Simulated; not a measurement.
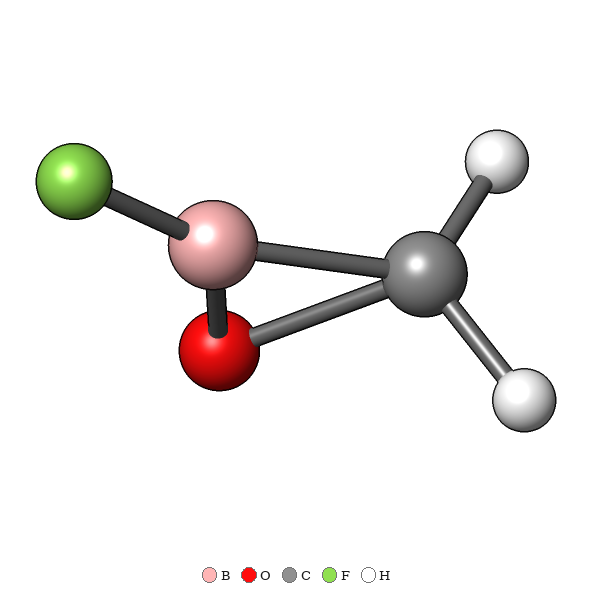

Sticks follow a distance rule. Harmonic vibrations computed with RKS PBE0-D4/def2-TZVP at a stationary point of the same level.

Minimum or transition state?

A minimum: no imaginary frequency, and the lowest mode lies at 405 cm⁻¹.

How many vibrational modes are there, and where do they lie?

12 modes: 405, 417, 669, 889, 900, 1077, 1077, 1267, 1468, 1731, 3125, 3208 cm⁻¹.

Cost: a run of the PBE0-D4/def2-TZVP vibrational analysis behind this (6 atoms in its input) took 26 s on 4 threads of Arm Neoverse V1. The host was shared, so the time is rough. The program was a development build.
